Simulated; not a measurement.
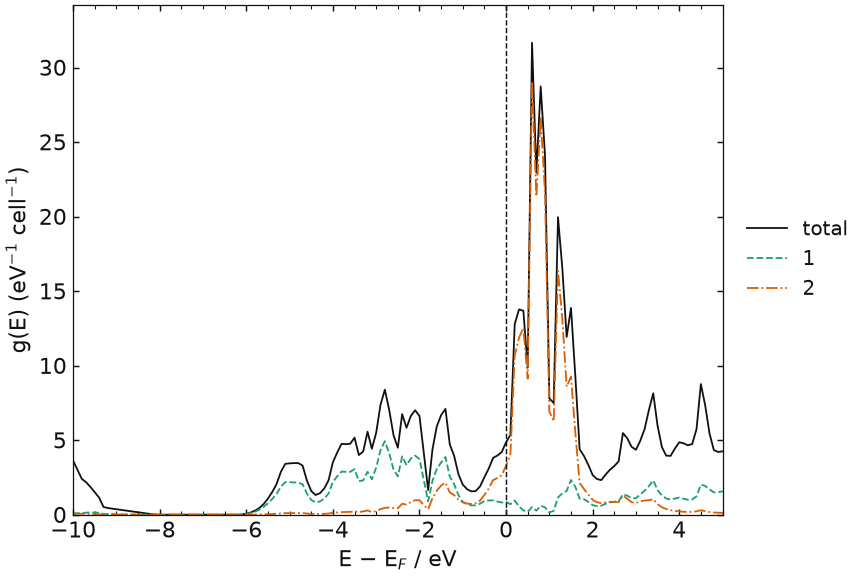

Density of states. Energies are counted from the Fermi level. The partial curves are projected on Löwdin-orthogonalised atomic shells.

Structure: PaAs₂, space group P4/nmm (No. 129), 6 atoms in the cell, UAs2 type.

DFT PBE, scalar-relativistic, plane waves, PAW, no spin polarisation, 4×4×2 k mesh, 420 eV cutoff.

The numbered curves are projections. Which is which? The candidates: As 4p, Pa 5f.

1 is As 4p; 2 is Pa 5f.

Metal or insulator, and how many states lie at the Fermi level?

It is a metal. The density of states at the Fermi level isn't well fixed here: it changes fast, and within 0.3 eV it runs from 3.8 to 14 per eV and cell.

Spin-orbit coupling is left out, which matters for Pa.

The PBE single point behind this (6 atoms in its input) took 1.5 s on 8 threads of AMD EPYC 7B13 (Zen 3), with a peak memory of 0.79 GiB. The host was shared, and the program was a development build.
